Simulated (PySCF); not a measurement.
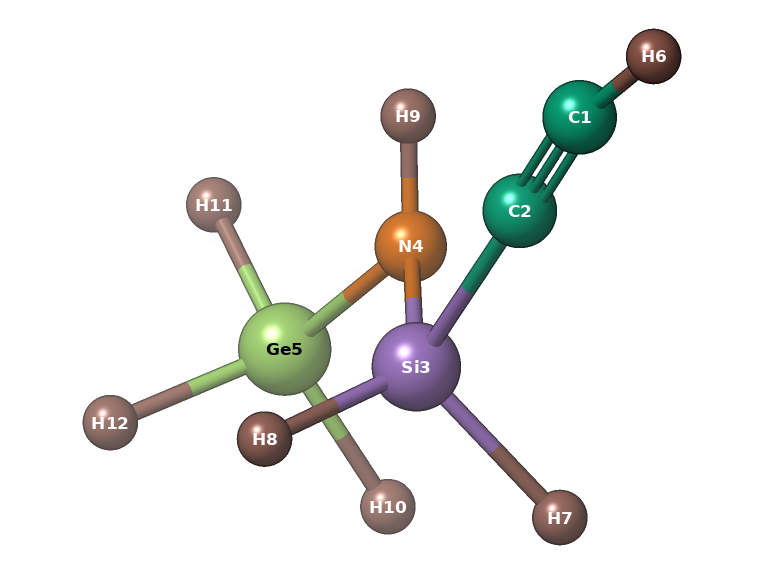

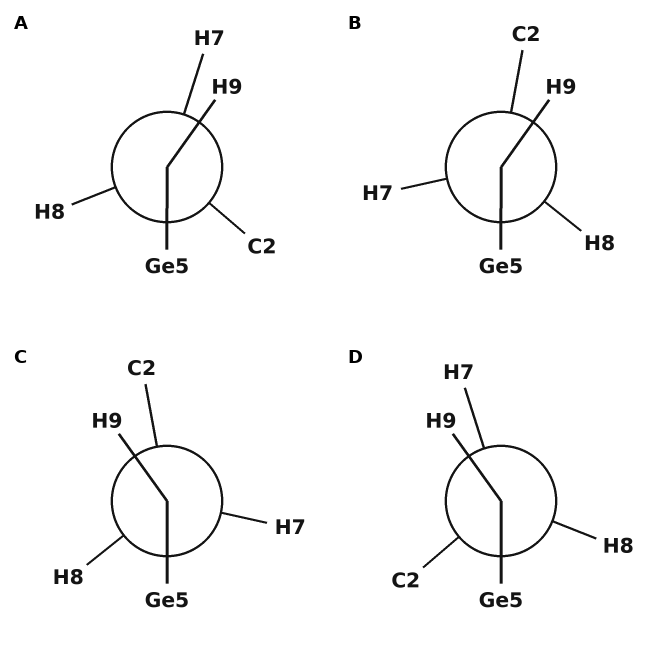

Depth is shown by fading: the farther an atom, the more it takes the colour of the background. Bonds that would overlap in a projection are set slightly apart. Geometry: a frame of a GFN2-xTB molecular-dynamics simulation, not a minimum.

Question: Which Newman projection shows the view along N4–Si3, with N4 in front?

Answer: B. The torsion angle Ge5–N4–Si3–C2 is −170°, antiperiplanar (anti).

The PBE0/pcSseg-1 NMR shielding run behind this (12 atoms in its input) needed 40 s on one thread (processor not recorded).
